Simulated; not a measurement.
## Electronic structure of C2H6Al (SMILES [CH2][AlH][CH3]) (doublet) in real space

Input file:

```
crystal:
  periodic: [false, false, false]
  atoms:
    - {symbol: C, position_ang: [-0.815212, -0.362357, 0.233150]}
    - {symbol: C, position_ang: [-3.354224, 0.259244, -1.933657]}
    - {symbol: Al, position_ang: [-1.446285, 0.004517, -1.560440]}
    - {symbol: H, position_ang: [0.240745, -0.513512, 0.500658]}
    - {symbol: H, position_ang: [-1.467698, -0.446188, 1.114935]}
    - {symbol: H, position_ang: [-0.373958, 0.095836, -2.730176]}
    - {symbol: H, position_ang: [-3.989059, 0.170968, -1.036891]}
    - {symbol: H, position_ang: [-3.714263, -0.478258, -2.673548]}
    - {symbol: H, position_ang: [-3.540200, 1.252771, -2.380085]}
basis:
  gaussian: {orbitals: def2-TZVPD}
total_charge: 0
magnetization: {spin_polarized: true, initial_magnetization: 1}
hamiltonian: {xc: pbe0}
output: {forces: true, orbitals: {seedname: orbitals}}
```

Launched as:

```sh
dft run input.yaml --threads 1 --pin off --max-ram 2610MiB --events-out events.jsonl --progress --plain --runs-dir runs
```

Geometry: B3LYP-D3(BJ)/def2-SVP.

Computed with isolated molecule in a Gaussian basis; Kohn-Sham density functional theory, functional PBE0.

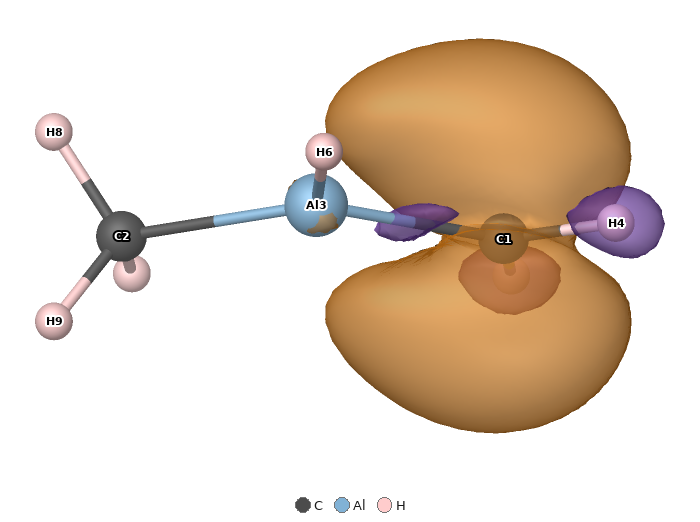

Figure 1. Isosurfaces of the spin density (α minus β) at +0.015 (orange) and −0.015 e/Å³ (purple), seen from one side.

Describe the spin distribution.

The unpaired spin (1 electron) lies mostly on C1 (about 0.7) and Al3 (about 0.2), in electrons by Hirshfeld's partition.

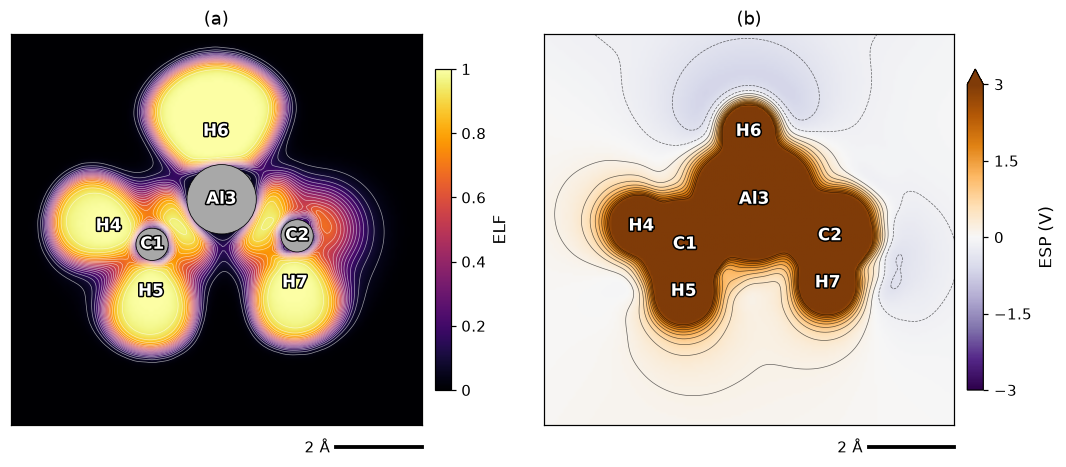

Figure 2. (a) ELF; (b) electrostatic potential on the plane of atoms Al3, C2 and H7. Grey discs cover the atomic cores in the ELF map.

Read the bonding off the picture.

Atoms in the plane: C, Al and H. C–Al (1.94 Å): the ELF peaks at about 0.95 between the atoms (a shared but strongly polarised pair). C–H (1.10 Å): the ELF climbs to about 1 towards the hydrogen, as it does in any bond to H (a covalent bond by its length). Al–H (1.59 Å): the ELF climbs to about 1 towards the hydrogen. In this plane, outside the dense part of the molecule, the potential is most negative (−0.7 V) near H6.

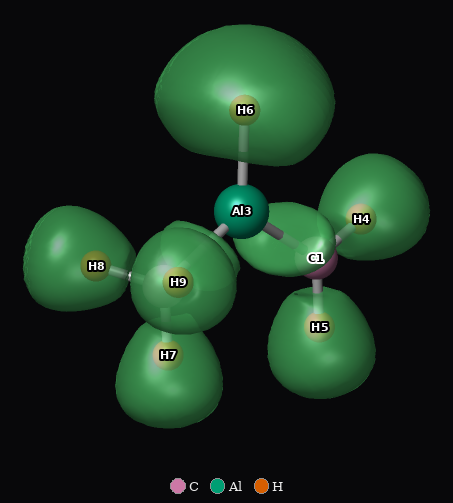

Figure 3. Isosurface of the electron localisation function at 0.85 (green), seen at an oblique angle. Only the valence region is drawn (cores and ρ < 0.01 e/Å³ removed).

Describe the localisation domains.

At this value the surface marks out two regions between bonded Al–C atoms (shared pairs) and six regions around hydrogen nuclei.

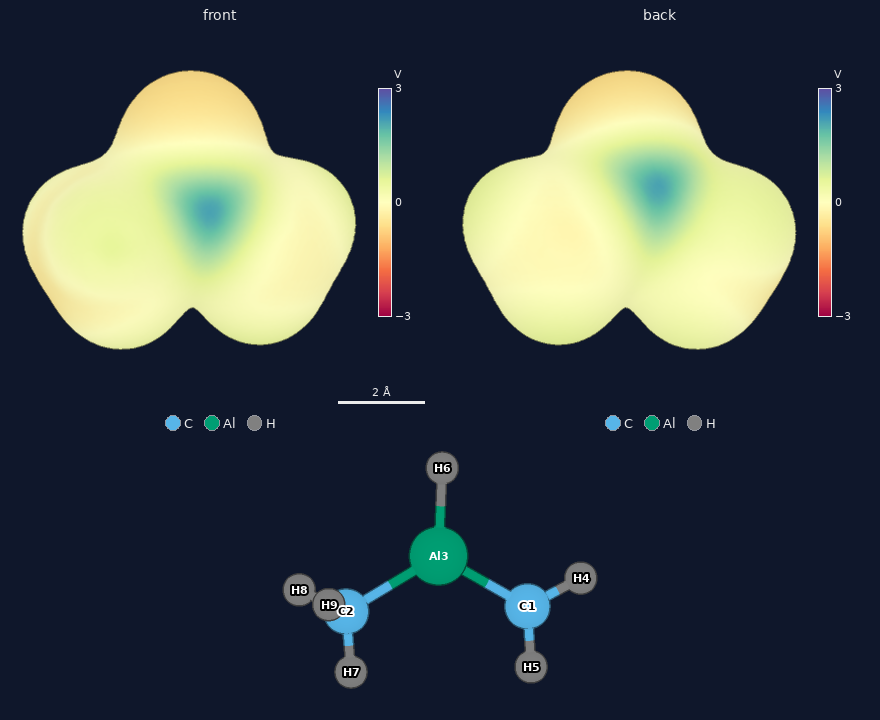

Figure 4. The molecular electrostatic potential painted on the density surface at 0.001 e/bohr³, seen from the front and from behind; the colour scale runs from red (negative) to blue (positive). The bare structure is drawn below in the same view.

Where is the surface potential most negative and most positive?

The most negative region (about −0.6 V, or −14 kcal/mol for a unit charge) lies over H6, the most positive (about +2.0 V, or +46 kcal/mol for a unit charge) over Al3.

What dipole moment does the calculation give?

Its dipole moment is 0.73 D.

Timing: the run behind this (9 atoms in its input) took 8.4 s of wall time on one thread of Arm Neoverse V2. The host was shared, and the program was a development build.
